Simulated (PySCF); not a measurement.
# C4H11F3P2Si: what the fields show

```xyz
21

C     0.8249    1.4012   -1.2411
P     0.1927   -0.2009   -0.5674
C     1.4654   -0.4854    0.7523
Si    3.0750   -1.2151    0.0392
P    -1.3217    0.6290    0.7949
C    -2.1281   -0.9661    1.2618
C    -2.5525    1.0300   -0.5690
F    -3.8003    1.1011   -0.0769
F    -2.5949    0.1337   -1.5697
F    -2.2974    2.2195   -1.1346
H     0.1139    1.7943   -1.9660
H     0.9766    2.1328   -0.4484
H     1.7681    1.2127   -1.7507
H     1.6520    0.4451    1.2904
H     1.0435   -1.2002    1.4616
H     3.9822   -1.4547    1.1630
H     2.7536   -2.4611   -0.6543
H     3.6904   -0.2683   -0.8927
H    -1.5064   -1.4599    2.0068
H    -2.2455   -1.6159    0.3942
H    -3.1004   -0.7548    1.7062
```

Geometry: GFN2-xTB.

These are results of PySCF, PBE0/pcSseg-1, SCF density, gas phase, non-relativistic, not measurements.

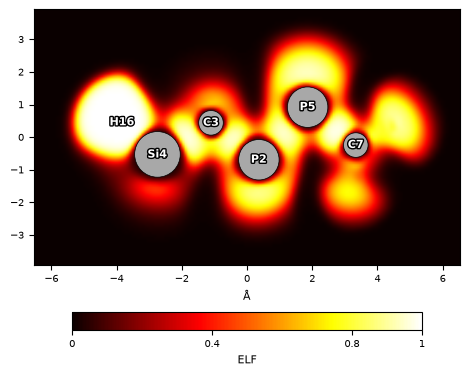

Figure 1. ELF on the plane of atoms C3, Si4 and H16. Grey discs cover the atomic cores.

> What do the fields say about this system?

- The plane passes through P, C, Si and H nuclei.
- C–P (1.86 Å): the ELF peaks at about 0.95 between the atoms: a shared electron pair.
- C–Si (1.91 Å): the ELF peaks at about 0.95 between the atoms (a shared electron pair).
- P–P (2.20 Å): the ELF peaks at about 0.95 between the atoms, as expected for localised, covalent bonding.
- Si–H (1.46 Å): the ELF climbs to about 1 towards the hydrogen, as it does in any bond to H.
- The ELF also peaks beside P2, F8 and P5, away from the bonds: lone-pair regions.

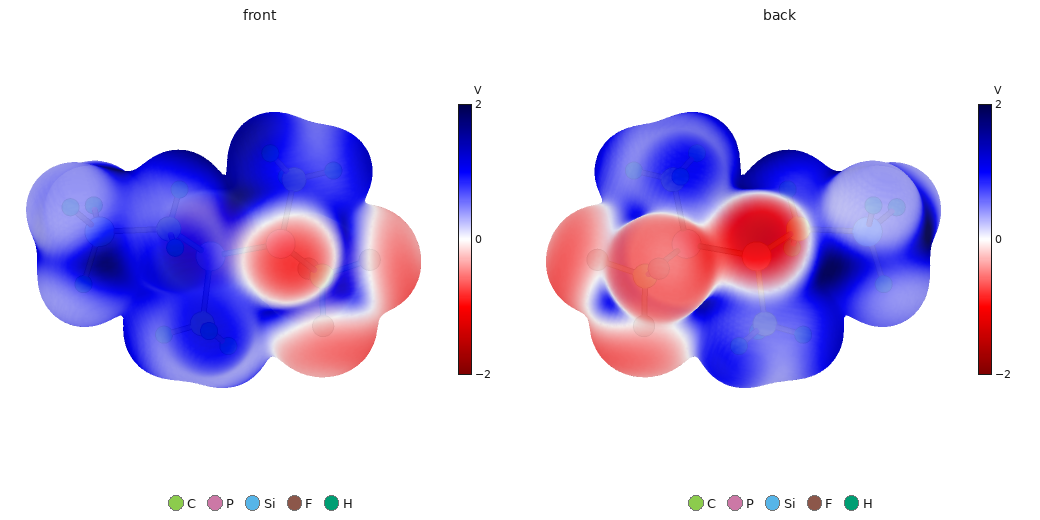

Figure 2. The electrostatic potential painted on the density surface at 0.004 e/bohr³, seen from the front and from behind; the colour scale runs from red (negative) to blue (positive).

> Where is the surface potential most negative and most positive?

The most negative region (about −1.2 V) lies over P2, the most positive (about +1.9 V) over Si4.

The PBE0/pcSseg-1 NMR shielding run behind this (21 atoms in its input) took 2 min of wall time on one thread of Arm Neoverse N1, with a peak memory of 1.2 GiB. The host was shared, so the time is rough.
